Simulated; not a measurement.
# Lattice dynamics of GaP (model cell, started as rocksalt type), part 2 of 2

Aim: the vibrations of GaP (model cell, started as rocksalt type), their spectra, and whether the structure is stable.

DFT PBEsol, scalar-relativistic, plane waves, PAW.

So far. Step 3 (Tight relaxation): The forces vanish by symmetry and the pressure is -0.002 GPa, within the tolerances set. The cell now holds 16.48 Å³/atom. Step 4 (Modes at Γ): Before it was imposed, the acoustic sum rule was missed by 4.9e-5 eV/Å². Small misses are needed for a sound result but don't prove that mesh and cutoff are converged. The lowest optical mode is real, 170 cm⁻¹. The relaxed cell has a = 5.090 Å (conventional setting).

The structure was built from a prototype and need not be the compound's stable phase.

**5. The dispersion**

Stability and thermal properties need the whole zone. Linear response on a 4×4×4 q mesh gives force constants as far as a supercell of that size would.

input.yaml reads:

```yaml
crystal:
  lattice:
    - [0.0, 2.544912232, 2.544912232]
    - [2.544912232, 0.0, 2.544912232]
    - [2.544912232, 2.544912232, 0.0]
  atoms:
    - { symbol: Ga, position: [0.0, 0.0, 0.0] }
    - { symbol: P, position: [0.5, 0.5, 0.5] }
kpoints:
  mp_grid: { grid: [12, 12, 12] }
hamiltonian:
  xc: pbesol
scf:
  occupations: { method: methfessel_paxton, width: 0.15 }
output:
  eigenvalues: true
phonons:
  method: dfpt
  qmesh: [4, 4, 4]
  temperatures: { t_max: 1000, t_step: 50 }
  qpath:
    path:
      - [[0.0, 0.0, 0.0], [0.5, 0.0, 0.5], [0.625, 0.25, 0.625]]
      - [[0.375, 0.375, 0.75], [0.0, 0.0, 0.0], [0.5, 0.5, 0.5], [0.5, 0.25, 0.75], [0.5, 0.0, 0.5]]
    npoints: 10
```

Started as:

```
dft run input.yaml --threads 4 --pin off --max-ram 7168MiB --backend cpu --events-out ev --progress --plain --runs-dir out
```

Numbers of over 12 decimals in the logs are rounded to 6 here.

Log:

```text
[...]
Crystal: 2 atoms, lattice volume = 32.965 Å³
Basis set: ecut = 420 eV, 645 PW (Γ), exchange–correlation on 50×50×50 points (8 copies of the dense FFT grid, shifted against one another)
Bands: 13, of which v1, the nominal top of the filled ones, is band 9 counted from 1 (8 counted from 0)
Symmetry: 48 space group operations
k-points: 72 of 1728
[...]
SCF iter   1: F=—  HF=-4483.376002 eV  |F-HF|=—  |Δ(HF+E_count)|=         —  Δρ=6.82e-3  dr2=1.85e-2  ethr=1.77e-3  ⟨swp⟩=5.4  Hψ=5688  notcnv=0
[...]
SCF iter   9: F=-4483.369160 eV  HF=-4483.369160 eV  |F-HF|=0.00e0  |Δ(HF+E_count)|=  1.89e-10  S|Δr|=    0.00e0  Δρ=1.36e-7  dr2=3.15e-12  ethr=1.00e-12  ⟨swp⟩=7.0  Hψ=6228  notcnv=0
SCF 1 converged in 9 iterations: F = -4483.369160 eV  dr2 = 3.15e-12
[...]
SCF iter   5: F=-4483.369160 eV  HF=-4483.369160 eV  |F-HF|=3.64e-12  |Δ(HF+E_count)|=  9.09e-13  S|Δr|=    0.00e0  Δρ=1.51e-7  dr2=2.85e-12  ethr=1.00e-12  ⟨swp⟩=4.5  Hψ=3289  notcnv=0
SCF 2 converged in 5 iterations: F = -4483.369160 eV  dr2 = 2.85e-12
phonons: the bands overlap, so this run is a metal and interpolates without the dipole-dipole term. If the crystal is really an insulator or semiconductor, its LO-TO splitting is missing
NSCF: frozen V_eff on 72 k-points
[...]
DFPT response loops at q = (0, 0, 0) (fractional): preconditioner auto → Kerker (q_TF=auto, 2.467 Å⁻¹) (partly filled bands, converged f_vac=0.000); β = 1.00, the filter's whole step (`scf.mixing.beta` (0.50) is not read by the response loops under this deck's `scf.mixing.preconditioner`; to damp them name `kerker` or `kerker_dos`, under which they read `scf.mixing.beta`, and type it under 1.00, their step now; both keys bind the ground state too); Broyden in place of MSR1
[...]
SCF converged after 9 iterations
[...]
Free energy (F): -4483.369160 eV
[...]
Internal energy: -4483.368406 eV  (E = F + TS)
E sigma→0 (E₀):  -4483.368972 eV
Entropy (-TS):   -0.000754 eV (-0.377 meV/atom)
Fermi energy:    9.719396 eV
[...]
--- Band table (eV; the first three rows and the last of 72) ---
  k-point 0: bands = [... 5 lower, -3.7837, 9.7648, 9.7648, 9.7648, 11.5913, 16.7525, 16.7525, 16.7525]
  k-point 1: bands = [... 5 lower, -3.6753, 8.7279, 9.7525, 9.7525, 12.3575, 16.4517, 16.7876, 16.7876]
  k-point 2: bands = [... 5 lower, -3.3515, 7.0406, 9.7339, 9.7339, 13.1168, 15.7806, 15.7806, 16.1197]
  k-point 71: bands = [... 5 lower, 0.5995, 3.9034, 4.8852, 4.8852, 12.4768, 14.4153, 17.2041, 17.2041]
--- Phonons (Γ-DFPT): 2 representative perturbations + reference (Σ response iterations 6) ---
  ASR residual: 4.827e-5 → 0.000e0 eV/Å²; symmetrization residual: 8.566e-7 eV/Å²
  ASR residual per site (eV/Å²): 3.26e-5 4.83e-5
  Γ frequencies (cm⁻¹): 0.00 0.00 0.00 170.39 170.39 170.39
--- Phonons (arbitrary-q DFPT): 8 irreducible q on the 4×4×4 mesh ---
  q = [0.0000, 0.0000, 0.0000] (star 1, of the zone-centre solve; hermiticity 7.48e-7, symmetrization 3.20e-12): -0.00 -0.00 0.00 170.39 170.39 170.39
  q = [0.0000, 0.0000, 0.2500] (star 8, 2 solved perturbations on 936 of 1728 k-point pairs; hermiticity 8.21e-7, symmetrization 1.86e-12): 35.30 35.30 102.13 102.13 123.29 223.08
[...]
q = [0.0000, 0.2500, 0.2500] (star 6, 4 solved perturbations in 1608 linear systems a pass and spin channel, the states on 510 of 1728 k-point pairs; hermiticity 1.52e-6, symmetrization 2.87e-13): 40.46 40.46 128.01 143.36 178.74 178.74
[...]
sum rule: each row above includes the acoustic sum rule's correction from the zone centre's row sums; it moved no ω² by more than (0.65 cm⁻¹)²
  mesh force constants: q→R imaginary residual 5.92e-18; ASR residual 4.827e-5 → 0.000e0 eV/Å²; symmetrization residual 2.665e-15 eV/Å²
  interpolated dispersion: 62 rows × 6 modes
  density of states and harmonic sums: on the 24×24×24 q-mesh, interpolated from the force constants of a 4×4×4 supercell (no non-analytic term)
  largest difference from the sums on the solved wave vectors: F 3.31e-2 eV, S 4.01e-5 and C_V 1.18e-5 eV/K
  zero-point energy: 0.054789 eV/cell   skipped modes (ω ≤ 0): 60, of them read as no rigid motion or as one in doubt: 57 (1.276e-1 modes/cell left out, lowest -83.35 cm⁻¹)   left out of the sums: 2.13e-2 of the cell's modes: C_V's classical limit lies that fraction below 3 k_B per atom; for a crystal, a wire or a layer, F and S can be off by more, and a phonons.interpolated_qmesh denser along its periods is the remedy for the sampling
```

Run time: 2.6 min. Hardware: 4 threads of Arm Neoverse V2, shared host; peak memory 1.9 GiB.

This step gave:

```yaml
sum_rule_residual_before_enforcement: 4.83e-5 eV/Å²
lowest_frequency_on_the_path: -80.64 cm⁻¹
highest_frequency_on_the_path_or_at_a_solved_wavevector: 278.2 cm⁻¹
lowest_mode_on_the_q_mesh_acoustic_modes_at_gamma_apart: 35.3 cm⁻¹
```

Frequencies (cm⁻¹) solved at each irreducible wavevector; negative means imaginary. Frequencies by wavevector, by row:

| q in reciprocal lattice units | star | mode 1 | mode 2 | mode 3 | mode 4 | mode 5 | mode 6 |
| --- | --- | --- | --- | --- | --- | --- | --- |
| 0 0 0 | 1 | 0 | 0 | 0 | 170.4 | 170.4 | 170.4 |
| 0 0 0.25 | 8 | 35.3 | 35.3 | 102.1 | 102.1 | 123.3 | 223.1 |
| 0 0 -0.5 | 4 | 103.4 | 103.4 | 121.4 | 121.4 | 171.2 | 264.4 |
| 0 0.25 0.25 | 6 | 40.5 | 40.5 | 128 | 143.4 | 178.7 | 178.7 |
| 0 0.25 -0.5 | 24 | 87.5 | 113.3 | 133.6 | 169 | 215.3 | 262.1 |
| 0 0.25 -0.25 | 12 | 51 | 85.4 | 130.1 | 152.3 | 228.8 | 230.3 |
| 0 -0.5 -0.5 | 3 | 46.2 | 46.2 | 102 | 212.9 | 212.9 | 271 |
| 0.25 -0.5 -0.25 | 6 | 93.5 | 93.5 | 142.1 | 209.6 | 247.4 | 247.4 |

Interpolated from a 4×4×4 q mesh. The phonon branches at the labelled points (cm⁻¹):

| point | branch 1 | branch 2 | branch 3 | branch 4 | branch 5 | branch 6 |
| --- | --- | --- | --- | --- | --- | --- |
| Γ | 0 | 0 | 0 | 170 | 170 | 170 |
| X | 46 | 46 | 102 | 213 | 213 | 271 |
| U | 91 | 104 | 122 | 176 | 240 | 278 |
| jump to K | 91 | 104 | 122 | 176 | 240 | 278 |
| Γ | 0 | 0 | 0 | 170 | 170 | 170 |
| L | 103 | 103 | 121 | 121 | 171 | 264 |
| W | 94 | 94 | 142 | 210 | 247 | 247 |
| X | 46 | 46 | 102 | 213 | 213 | 271 |

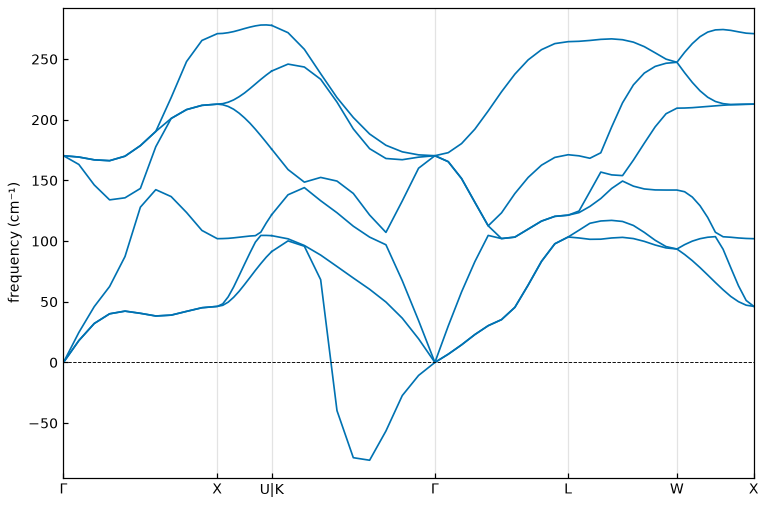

Phonon branches along the path.

The phonon density of states has structure finer than the step of the table below, so its rows give means over 20 cm⁻¹, whole bins alone (the curve runs from -82.5 to 278 cm⁻¹). Peaks (cm⁻¹: height): 102.5: 0.0499, 142.5: 0.0386, 152.5: 0.0438, 262.5: 0.0323.

Tetrahedra on a 24×24×24 mesh, mean over bins of 5 cm-1. Interpolated from a 4×4×4 q mesh. The phonon density of states by wavenumber; means over each step:

| wavenumber (cm⁻¹) | phonon density of states (1/cm⁻¹/cell) |
| --- | --- |
| -60 | 0.00162 |
| -40 | 0.00198 |
| -20 | 0.00175 |
| 0 | 0.00153 |
| 20 | 0.00182 |
| 40 | 0.00693 |
| 60 | 0.0158 |
| 80 | 0.0233 |
| 100 | 0.0433 |
| 120 | 0.0366 |
| 140 | 0.0351 |
| 160 | 0.0268 |
| 180 | 0.0185 |
| 200 | 0.0192 |
| 220 | 0.0186 |
| 240 | 0.0183 |
| 260 | 0.0236 |

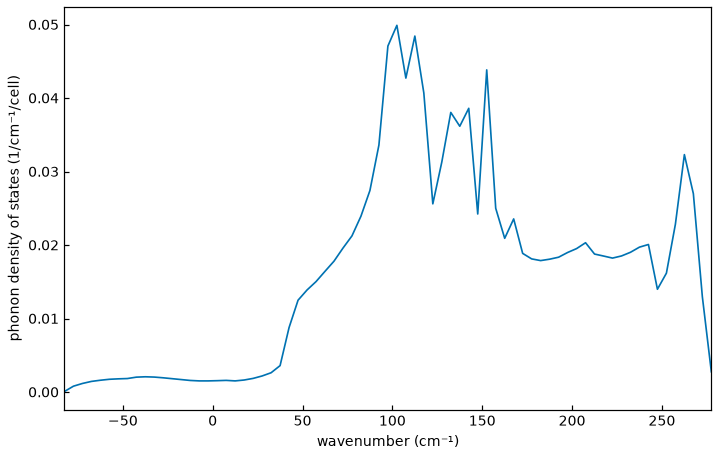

Phonon density of states, plotted against wavenumber.

The partial phonon density of states has structure finer than the step of the table below, so its rows give means over 25 cm⁻¹, whole bins alone (the curve runs from -92.6 to 296 cm⁻¹). Peaks (cm⁻¹: height): Ga 112.5: 0.0410, 141.8: 0.0292; P 100.3: 0.0144, 239.4: 0.0188, 263.9: 0.0305.

Phonopy on the run's constants, 19x19x19 mesh, Gaussian sigma 2.8 cm-1. Interpolated from a 4×4×4 q mesh. Partial phonon density of states against wavenumber; means over each step; values in 1/cm⁻¹/cell:

| wavenumber (cm⁻¹) | Ga | P |
| --- | --- | --- |
| -75 | 1.5e-5 | 0.00103 |
| -50 | 1.4e-4 | 0.00193 |
| -25 | 4.1e-4 | 0.00136 |
| 0 | 1.8e-4 | 5.8e-4 |
| 25 | 9.1e-4 | 0.00173 |
| 50 | 0.00764 | 0.00434 |
| 75 | 0.0139 | 0.00699 |
| 100 | 0.0320 | 0.0104 |
| 125 | 0.0285 | 0.00692 |
| 150 | 0.0235 | 0.00886 |
| 175 | 0.00597 | 0.0136 |
| 200 | 0.00304 | 0.0159 |
| 225 | 0.00189 | 0.0167 |
| 250 | 0.00121 | 0.0186 |
| 275 | 8.1e-4 | 0.0112 |

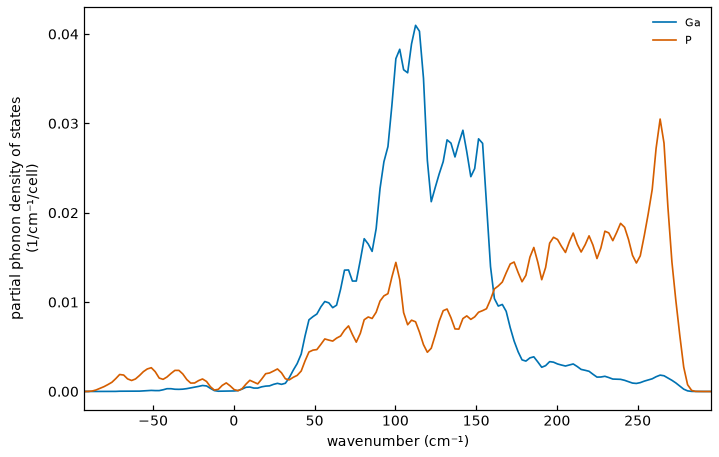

Partial phonon density of states, plotted against wavenumber.

Second derivatives of the energy by pair, one row for each kind of neighbour of each atom listed. Each entry sums the pair over the periodic images of the supercell that the q mesh stands for, and in a polar crystal it holds the long-range dipole part too. Force constants by pair, by row:

| atom | neighbour | distance (Å) | third of the trace (eV/Å²) | along the pair's line (eV/Å²) |
| --- | --- | --- | --- | --- |
| Ga1 | itself | 0 | 4.1 | – |
| Ga1 | P | 2.545 | -0.2911 | -1.219 |
| Ga1 | Ga | 3.599 | -0.1246 | -0.4402 |
| Ga1 | P | 4.408 | 0.0356 | 0.1261 |
| Ga1 | Ga | 5.09 | -0.1486 | -0.4662 |
| Ga1 | P | 5.691 | -0.0149 | 0.0237 |
| Ga1 | Ga | 6.234 | 0.0031 | -0.0096 |
| Ga1 | Ga | 7.198 | 0.0024 | -0.0727 |
| P2 | itself | 0 | 4.117 | – |
| P2 | Ga | 2.545 | -0.2911 | -1.219 |
| P2 | P | 3.599 | -0.3397 | -1.106 |
| P2 | Ga | 4.408 | 0.0356 | 0.1261 |
| P2 | P | 5.09 | 0.0765 | 0.351 |
| P2 | Ga | 5.691 | -0.0149 | 0.0237 |
| P2 | P | 6.234 | 0.0627 | 0.0771 |
| P2 | P | 7.198 | -0.0093 | -0.2765 |

Symmetry leaves 8 wavevectors to solve. The lowest mode among them, the acoustic zeros apart, lies at q = (0, 0, 0.25) and is real, 35.3 cm⁻¹. Between them the interpolated path dips to 81i cm⁻¹.

**6. Isotope substitution**

An isotope changes the mass and not the force constants, so no new electronic calculation is needed; the shifts show which modes move this element.

The same force constants with the mass of Ga changed from 69.723 to 70.925 u (phonopy, no LO-TO term). Both lists are sorted by frequency; levels can cross, so a row need not hold one and the same mode. Modes under 3 cm⁻¹ are left out. Isotope shifts, by row:

| q | rank | natural mass (cm⁻¹) | changed mass (cm⁻¹) |
| --- | --- | --- | --- |
| 0 0 0 | 4 | 170.4 | 169.9 |
| 0 0 0 | 5 | 170.4 | 169.9 |
| 0 0 0 | 6 | 170.4 | 169.9 |
| 0 0 0.25 | 1 | 35.3 | 35.27 |
| 0 0 0.25 | 2 | 35.3 | 35.27 |
| 0 0 0.25 | 3 | 102.1 | 101.3 |
| 0 0 0.25 | 4 | 102.1 | 101.3 |
| 0 0 0.25 | 5 | 123.3 | 122.3 |
| 0 0 0.25 | 6 | 223.1 | 223 |
| 0 0 -0.5 | 1 | 103.4 | 103.4 |
| 0 0 -0.5 | 2 | 103.4 | 103.4 |
| 0 0 -0.5 | 3 | 121.4 | 120.4 |
| 0 0 -0.5 | 4 | 121.4 | 120.4 |
| 0 0 -0.5 | 5 | 171.2 | 169.7 |
| 0 0 -0.5 | 6 | 264.4 | 264.4 |
| 0 0.25 0.25 | 1 | 40.46 | 40.21 |
| 0 0.25 0.25 | 2 | 40.46 | 40.21 |
| 0 0.25 0.25 | 3 | 128 | 128 |
| 0 0.25 0.25 | 4 | 143.4 | 142.2 |
| 0 0.25 0.25 | 5 | 178.7 | 178.3 |
| 0 0.25 0.25 | 6 | 178.7 | 178.3 |

A mode of this element alone would shift by -0.85 %. The highest zone-centre frequency without the field goes from 170.4 to 169.9 cm⁻¹ (-0.3 %). The product of the frequency ratios over all optical modes at Γ is 0.992; the product rule, (m/m′)^(3k/2) (M′/M)^(3/2) with k = 1 such atoms and M the mass of the cell, gives 0.992.

**7. Outcome**

- space group after relaxation (within 0.01 Å): Fm-3m
- volume per atom: 16.5 Å³
- electronic character: no gap on this mesh
- highest optical mode at the zone centre (no LO-TO term): 170 cm⁻¹
- lowest optical zone-centre mode: 170 cm⁻¹
- lowest mode on the q mesh (acoustic modes at Γ apart): 35.3 cm⁻¹
- highest frequency on the path or at a solved wavevector: 278 cm⁻¹
- imaginary modes on the 4×4×4 q mesh: none

In words: No mode is imaginary at the 8 irreducible wavevectors solved, but between them the interpolated path dips to 80.6i cm⁻¹, so stability is not settled. The optical modes at Γ form one degenerate level at 170 cm⁻¹. The highest mode in this list at Γ, 170.4 cm⁻¹, has its largest share on P (69 % of the kinetic energy). The interpolated path dips to 81i cm⁻¹ between the solved wavevectors, which may come from the interpolation; a denser q mesh would tell. With no gap, or one that is small against the smearing, the frequencies hang on the k mesh and the smearing, most of all near Kohn anomalies. The starting cell was built on a prototype and not taken from a measurement, so the phase need not exist. These are harmonic frequencies at zero temperature: anharmonic shifts, linewidths and thermal expansion are left out.

[Logs are printed without paths, hosts, clocks, repeated set-up lines and the standing remarks that a program may print on its own settings, such as how far it seeks lower states.]

[Hosts, paths, dates, database ids (printed as entryN), source tags and the programs' standing remarks are cut or masked in the printed files.]
